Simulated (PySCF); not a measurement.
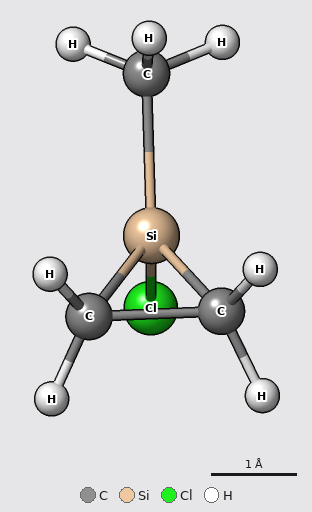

This is the input geometry for a relaxation of C₃H₇ClSi. The picture is a ball-and-stick view, seen from a free direction.

The start comes from GFN2-xTB. Its atoms were then displaced at random by about 0.01 Å.

Level of theory: PySCF 2.14.0, density-fitted response routines, PBE0-D3(BJ)/def2-SVP geometry optimisation, gas phase.

```xyz
12

C     1.9342   -0.1018   -0.0142
Si    0.1396    0.0318    0.6362
Cl    0.0488    0.1715    2.6463
C    -1.2085    0.8043   -0.3805
C    -1.3062   -0.7520   -0.2835
H     2.4845    0.8073    0.2565
H     2.4351   -0.9475    0.3843
H     1.9331   -0.1486   -1.1048
H    -2.0539    1.3380    0.1222
H    -1.0592    1.1897   -1.3575
H    -1.1646   -1.2807   -1.1926
H    -2.1432   -1.1400    0.2784
```

Where does the relaxation end?

Over 10 geometry steps the energy falls by 4.20 kcal/mol. The largest move after the best rigid fit is that of H8, 0.061 Å. Largest moves by element: H 0.061 Å, Si 0.050 Å, C 0.047 Å, Cl 0.020 Å. Near-neighbour distances that change, for instance: C1–Si2 1.914 → 1.858 Å, Si2–Cl3 2.017 → 2.070 Å, Si2–C5 1.884 → 1.841 Å, C1–H7 1.061 → 1.100 Å. Bond angles that change, for instance: Si2–C4–H10 123.6° → 120.0°, C5–C4–H9 113.6° → 115.9°, H6–C1–H8 106.4° → 108.6°.

Final geometry:

```xyz
12

C     1.8927   -0.0799   -0.0179
Si    0.1396    0.0238    0.5874
Cl    0.0447    0.1524    2.6511
C    -1.2201    0.8078   -0.3746
C    -1.2876   -0.7507   -0.2793
H     2.4509    0.8324    0.2405
H     2.4130   -0.9423    0.4238
H     1.8906   -0.1916   -1.1130
H    -2.0126    1.3543    0.1490
H    -1.0180    1.2267   -1.3676
H    -1.1333   -1.3034   -1.2137
H    -2.1203   -1.1578    0.3053
```

After the run, drawn alike:

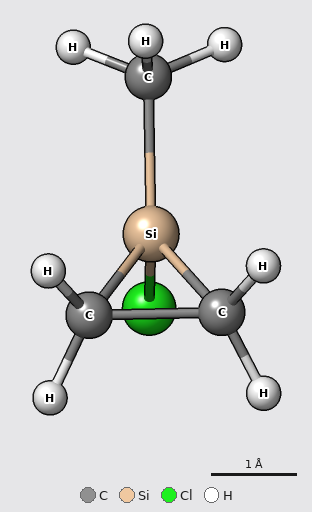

Run time: the PBE0-D3(BJ)/def2-SVP geometry optimisation behind this (12 atoms in its input) took 49 s of wall time on one thread of Arm Neoverse V1, with a peak memory of 0.47 GiB. The host was shared with other jobs, which can slow a run.
